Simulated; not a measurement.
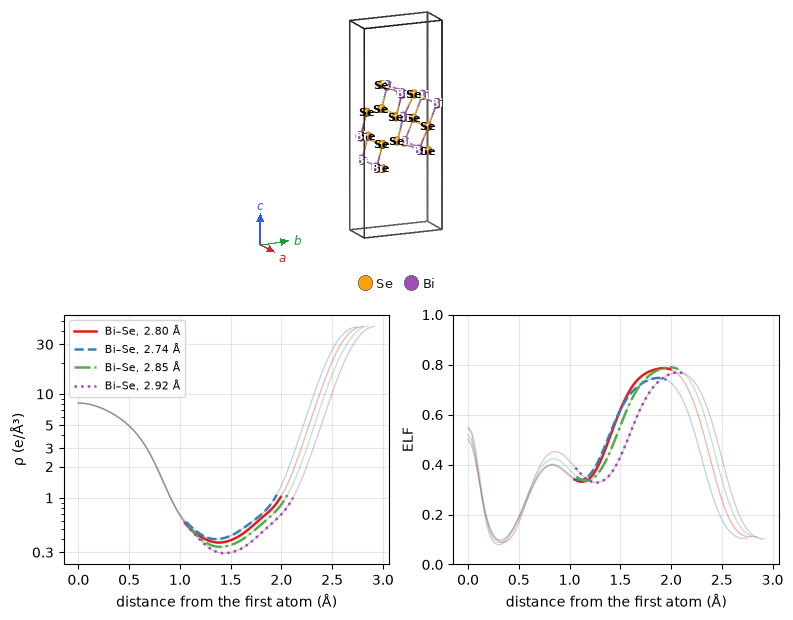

Bi$_{2}$Se$_{3}$ (slab). Valence charge density (pseudo) and electron localisation function along straight lines between neighbouring atoms. Thin, pale parts lie inside the atomic spheres. The structure is drawn too.

Built by placing these elements on a known structure type.

Computed with DFT PBE+D3(BJ), scalar-relativistic, plane waves, PAW.

In a PAW calculation such maps are meaningful between the atoms, not at the nuclei.

**What can be read from the curves?**

Bi–Se (2.80 Å): ρ is about 0.37 e/Å³ halfway; the ELF is about 0.50 at the midpoint and 0.35 at its lowest between the atoms.
Bi–Se (2.74 Å): ρ is about 0.4 e/Å³ halfway; the ELF is about 0.50 at the midpoint.
Bi–Se (2.85 Å): the density is about 0.34 e/Å³ at the midpoint; the ELF is about 0.50 at the midpoint and 0.35 at its lowest between the atoms.
Bi–Se (2.92 Å): the density is about 0.29 e/Å³ at the midpoint; the ELF is about 0.40 at the midpoint.

Run time: a run of the PBE+D3(BJ) single point behind this (15 atoms in its input) took 5.3 min of wall time on 8 threads of Arm Neoverse V1, with a peak memory of 9 GiB. The host was shared, so the time is rough. The program was a development build.
